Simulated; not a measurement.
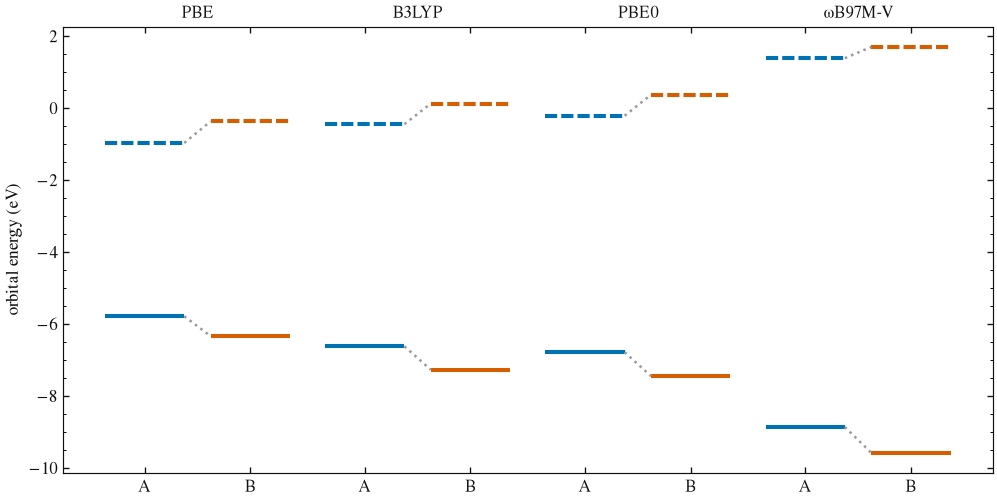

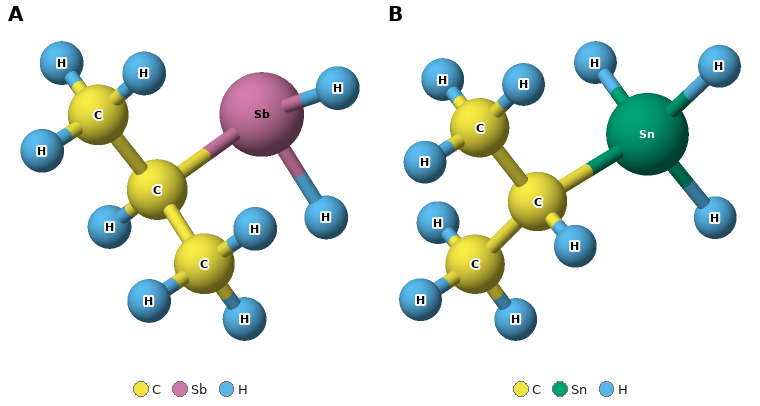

One change: A, C₃H₉Sb (SMILES C[CH](C)[SbH2]), becomes B, C₃H₁₀Sn (SMILES C[CH](C)[SnH3]). SbH₂ on C is replaced by SnH₃. HOMO (solid) and LUMO (dashed) computed in def2-TZVPP at PBE0-D4/def2-TZVP geometries, both minima by their frequencies, gas phase. Empty levels above zero depend strongly on the basis.

### What does the change do to HOMO and LUMO?

PBE: the HOMO falls by 0.55 eV, the LUMO rises by 0.60 eV, and the separation goes from 4.82 to 5.97 eV. B3LYP: the HOMO falls by 0.65 eV, the LUMO rises by 0.57 eV, and the separation goes from 6.18 to 7.40 eV. PBE0: the HOMO falls by 0.67 eV, the LUMO rises by 0.59 eV, and the separation goes from 6.57 to 7.82 eV. ωB97M-V: the HOMO falls by 0.72 eV, the LUMO rises by 0.31 eV, and the separation goes from 10.25 to 11.28 eV.

### Do the functionals agree on the effect?

They agree on the direction for both levels; the HOMO shift lies between −0.72 and −0.55 eV and the LUMO shift between 0.31 and 0.60 eV, while the separations themselves differ by up to 5.4 eV between functionals.

Note: core potentials past krypton; spin-orbit coupling is left out, and with Sn and Sb it can shift these values.
